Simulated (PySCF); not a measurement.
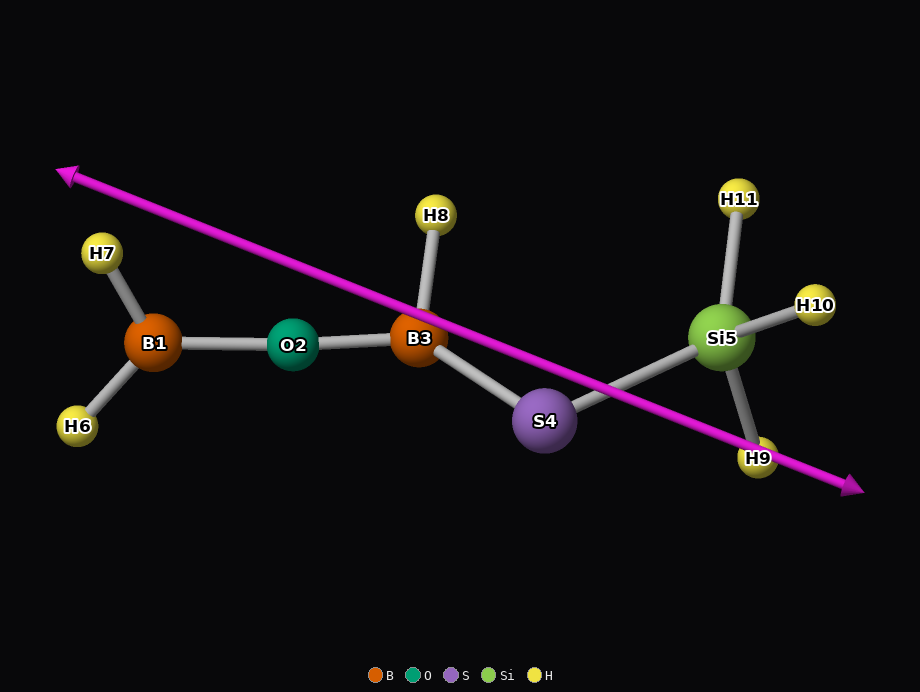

The double arrow shows the direction of the transition dipole to excited singlet state 4 (its length means nothing). Geometry: a distorted geometry made from a computed GFN2-xTB structure, not a minimum. Properties computed with TDDFT ωB97X-D/def2-SVPD, vertical, gas phase, core orbitals frozen in the response (PySCF 2.14.0).

Question: Give its energy, strength and character.

Answer: 6.08 eV (204 nm), oscillator strength 0.087, of mixed character, with the largest part HOMO → LUMO+2 (weight 0.47); transition dipole 1.94 D.

The TDDFT wB97X-D/def2-SVPD run behind this (11 atoms in its input) took 14 s of wall time on one thread (processor not recorded).
